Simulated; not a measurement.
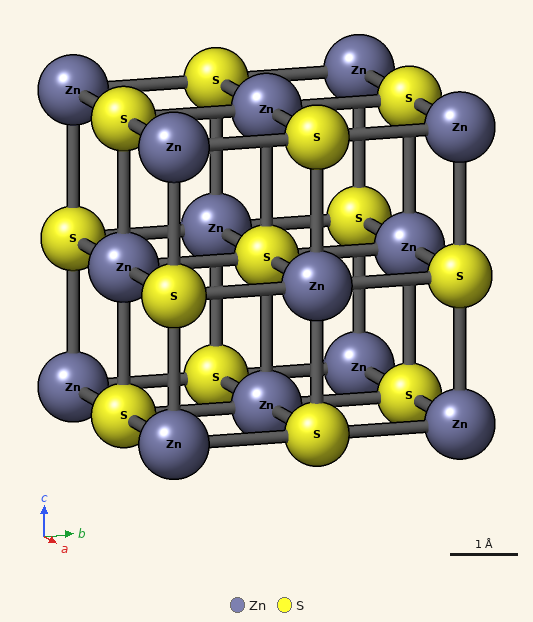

*The input geometry (ball-and-stick view of the cell 4 times as large as that of the calculation, set on its symmetry axes, seen slightly off an axis).*

Near neighbours in the crystal (not all of them lie inside the picture): Zn has 6 S at 2.27 Å; S has 6 Zn at 2.27 Å.

## ZnS: single-point calculation

The run: single-point calculation of ZnS (Fm-3m, 2 atoms in the cell). Method and program: DFT, PBE, PAW with the program's default frozen-core files, scalar-relativistic, no spin polarisation.

Its volume is 0.70 times that of the source entry. It belongs to a series of runs on one base structure; here: volume scaled by 0.7, to set the pressure.

### The input
```yaml
crystal:
  lattice:
    - [0.0, 2.2657283052, 2.2657283052]
    - [2.2657283052, 0.0, 2.2657283052]
    - [2.2657283052, 2.2657283052, 0.0]
  atoms:
    - { symbol: Zn, position: [0.0, 0.0, 0.0] }
    - { symbol: S, position: [0.5, 0.5, 0.5] }
kpoints:
  mp_grid: { grid: [16, 16, 16] }
scf:
  occupations: { method: fermi_dirac, width: 0.08 }
hamiltonian:
  xc: pbe
  pseudopotentials: { kind: paw }
output:
  forces: true
  stress: true
  eigenvalues: true
```

Command:
```bash
dft run input.yaml --threads 1 --pin off --max-ram 3584MiB --backend cpu --events-out ev --progress --plain --runs-dir out
```

### What the program printed
```
Engine: dft, aarch64-unknown-linux-gnu
Pseudopotentials: kind: paw
Pseudopotential: Zn, paw, valence charge 12, recommended cutoff 420 eV (normal), Zn.paw
Pseudopotential: S, paw, valence charge 6, recommended cutoff 420 eV (normal), S.paw
Functional definition: PBE
  parameter kappa = 0.804
  parameter beta = 0.06672455060314922
  exchange = pbe_x(kappa = kappa, mu = beta*pi^2/3)
  correlation = pbe_c(beta = beta)
Crystal: 2 atoms, lattice volume = 23.262 Å³
Basis set: ecut = 420 eV, 459 PW (Γ), exchange–correlation on 48×48×48 points (8 copies of the dense FFT grid, shifted against one another)
Bands: 13, of which v1, the nominal top of the filled ones, is band 9 counted from 1 (8 counted from 0)
Symmetry: 48 space group operations
Space group: Fm-3m (ITA 225), of the structure as read, at distance tolerance 2.9e-5 Å
k-points: 145 of 4096
Non-local potential: Zn, projectors of the file, l = 0: 2, l = 1: 2, l = 2: 3, l = 3: 1
Non-local potential: S, projectors of the file, l = 0: 2, l = 1: 2, l = 2: 2
PAW form: soft (Blöchl's): semilocal exchange-correlation on the pseudo side does not see the compensation charge
PAW one-centre angular grid: Zn, 590 points (default); XC on 64 Gauss nodes
PAW one-centre angular grid: S, 110 points (default); XC on 64 Gauss nodes
Initial density: superposition of atomic densities (neutral atoms: chi_scale 0, normalization atom), corrected by the library's trained network
Initial wavefunctions: pseudopotential atomic-orbital guess
Functional: x = pbe(κ = 0.804, μ = 0.2195149727645171), c = pbe(β = 0.06672455060314922)
SCF iter   1: F=—  HF=-4220.563815 eV  |F-HF|=—  |Δ(HF+E_count)|=         —  Δρ=3.26e-3  dr2=1.63e-3  ethr=1.77e-3  ⟨swp⟩=5.4  Hψ=11365  notcnv=0
preconditioner: auto → none  [metal: Δε(μ)=0.157 eV  Ē_g=14.373 eV  σ=0.080 eV  W_gap=0.44  n_scr=8 (ndim 8)  ℏωp=32.7 eV  f_vac=0.000  D(μ)=0.23/eV (n_scr^D=0)  sad-step TF]
SCF iter   2: F=—  HF=-4220.561603 eV  |F-HF|=—  |Δ(HF+E_count)|=   2.21e-3  Δρ=6.94e-4  dr2=6.33e-5  ethr=9.06e-6  ⟨swp⟩=2.1  Hψ=4263  notcnv=0
SCF iter   3: F=—  HF=-4220.561664 eV  |F-HF|=—  |Δ(HF+E_count)|=   6.19e-5  Δρ=5.96e-4  dr2=4.17e-5  ethr=3.51e-7  ⟨swp⟩=2.0  Hψ=3145  notcnv=0
SCF iter   4: F=—  HF=-4220.561753 eV  |F-HF|=—  |Δ(HF+E_count)|=   8.82e-5  Δρ=1.15e-4  dr2=2.43e-6  ethr=2.32e-7  ⟨swp⟩=2.9  Hψ=3412  notcnv=0
SCF iter   5: F=—  HF=-4220.561752 eV  |F-HF|=—  |Δ(HF+E_count)|=   7.13e-7  Δρ=3.09e-5  dr2=7.88e-8  ethr=1.35e-8  ⟨swp⟩=2.0  Hψ=3163  notcnv=0
SCF iter   6: F=-4220.561752 eV  HF=-4220.561752 eV  |F-HF|=6.82e-9  |Δ(HF+E_count)|=   1.65e-7  Δρ=1.30e-5  dr2=1.91e-8  ethr=4.38e-10  ⟨swp⟩=4.6  Hψ=7680  notcnv=0
SCF 1 converged in 6 iterations: F = -4220.561752 eV  dr2 = 1.91e-8
  greatest PAW one-centre occupation: 0.983 electrons in one spin orbital (limit 2), on the Zn atom at site 0 (counted from 0), in its partial waves of l = 2
```

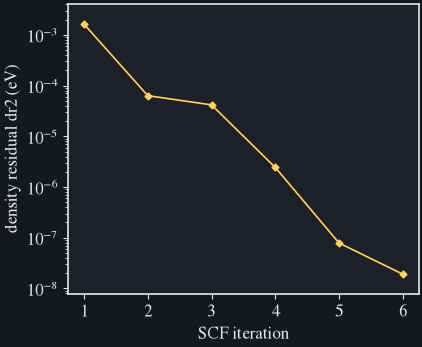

*Convergence of the self-consistent field: density residual dr2 against the SCF iteration.*

The residual falls at every step.

```
SCF converged after 6 iterations
Free energy (F): -4220.561752 eV
Harris-Foulkes:  -4220.561752 eV  (|F-HF|=6.82e-9)
Internal energy: -4220.556425 eV  (E = F + TS)
E sigma→0 (E₀):  -4220.559089 eV
Entropy (-TS):   -0.005327 eV (-2.663 meV/atom)
Fermi energy:    14.696121 eV
--- Per-component energies (eV) ---
  E_band       = 131.780861
  E_kinetic    = 251.575606
  E_local      = -1558.865740  (includes V_loc(G=0)·N_el)
  E_nonlocal   = 643.782380
  E_hartree    = 671.442721
  E_xc         = -240.366576
  E_vxc        = -147.639877  (∫ρ·V_xc dr)
  E_paw        = -2427.557310  (= ΣΔE_a)
  E_vpaw       = -399.962077  (= ΣTr[D̂ρ^β])
  E_aug_tail   = -0.000385  (compensation charges beyond the density's cutoff)
  E_ewald      = -1560.567121
  E_smearing   = -0.005327  (= −TS)
  E_closure    = 0.000000  (closes the sum)
  Σ components = -4220.561752   (vs F -4220.561752, Δ=0.00e0)
--- Forces (eV/Å), atoms counted from 1 ---
  atom   1  Zn    -0.00000000     0.00000000    -0.00000000
  atom   2  S      0.00000000    -0.00000000    -0.00000000
  max |Σ_I F_I| component: 2.86e-30 eV/Å
--- Stress (GPa, compression-positive) ---
       68.223868       0.000000      -0.000000
        0.000000      68.223868       0.000000
        0.000000       0.000000      68.223868
  P = ⅓ Tr σ = 68.2239 GPa (682.239 kbar)
--- Band table (eV; the first three rows and the last of 145) ---
  k-point 0: bands = ["-2.7810", "6.8999", "6.8999", "6.9187", "6.9187", "6.9187", "13.3871", "13.3871", "13.3871", "19.5972", "23.1743", "23.1743", "23.1743"]
  k-point 1: bands = ["-2.7094", "6.8703", "6.8703", "6.8998", "6.9314", "6.9314", "12.9779", "13.4245", "13.4245", "19.9127", "22.8591", "23.2281", "23.2281"]
  k-point 2: bands = ["-2.4967", "6.7823", "6.7823", "6.8362", "6.9735", "6.9735", "11.9943", "13.5319", "13.5319", "20.4029", "22.5313", "23.2256", "23.2256"]
  k-point 144: bands = ["0.8009", "6.2755", "6.3076", "6.3076", "7.4392", "8.2231", "8.7009", "8.7009", "9.4760", "19.3233", "22.0386", "22.9501", "22.9501"]
```

### Key numbers

```csv
quantity,value
outcome,converged
space group (tolerance 0.01 Å),Fm-3m (225)
electrons treated,18
free energy,−4220.5618 eV
Fermi energy,14.696 eV
pressure,68.22 GPa
largest force (length of the vector),under 0.001 eV/Å
hardware,"1 thread of Arm Neoverse V2, 24 GiB of memory available, shared host"
wall time,2.3 s
peak memory,0.32 GiB
```

The cell is under a pressure of 68 GPa at this level, so it is not at its equilibrium volume.
